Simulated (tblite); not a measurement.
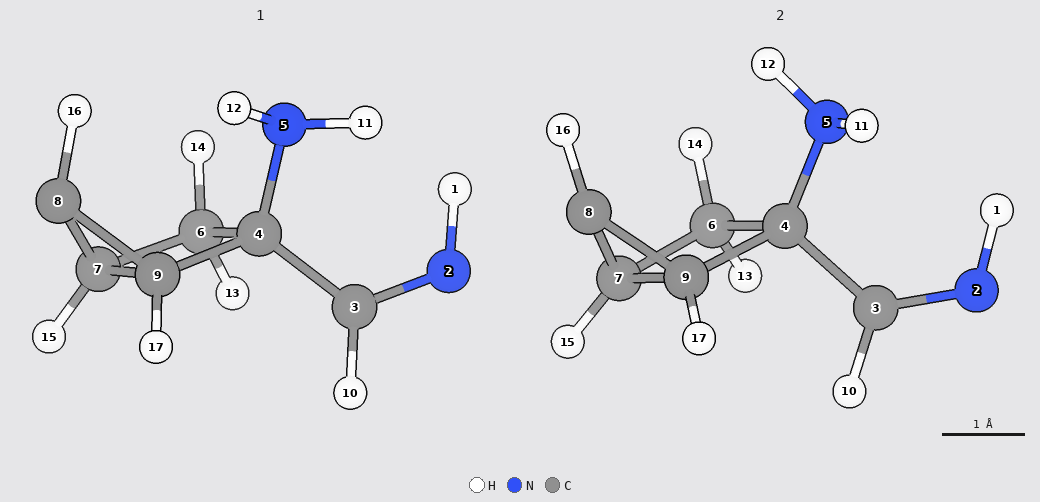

Two geometries of C6H9N2 (multiplicity 2), drawn at one scale. One is the start of a relaxation, the other its converged end. A ball-and-stick model, seen at a tilt.

Level of theory: GFN2-xTB geometry optimisation, gas phase (tblite). 

Which one is relaxed?

Answer. Structure 2 is the relaxed one. H12 moves most after the best rigid fit: 1.16 Å. Largest moves by element: H 1.16 Å, N 0.41 Å, C 0.19 Å. Among the contacts that change: C4–C9 1.479 → 1.580 Å, C8–C9 1.517 → 1.442 Å, C7–C8 1.524 → 1.460 Å, C8–H16 1.128 → 1.067 Å. Among the angles between lasting bonds that change: C7–C8–H16 112.9° → 137.2°, C9–C8–H16 116.6° → 138.5°, C3–C4–C9 119.1° → 110.2°. Among other motions, torsion angles change about C4–N5 by about 60°, C3–C4 by about 35°. After 103 geometry steps the energy has fallen by 106.7 kJ/mol.

The GFN2-xTB geometry optimisation behind this (17 atoms in its input) needed 0.47 s of wall time on one thread of Arm Neoverse V2, with a peak memory of 0.18 GiB. The host was shared with other jobs, which can slow a run.
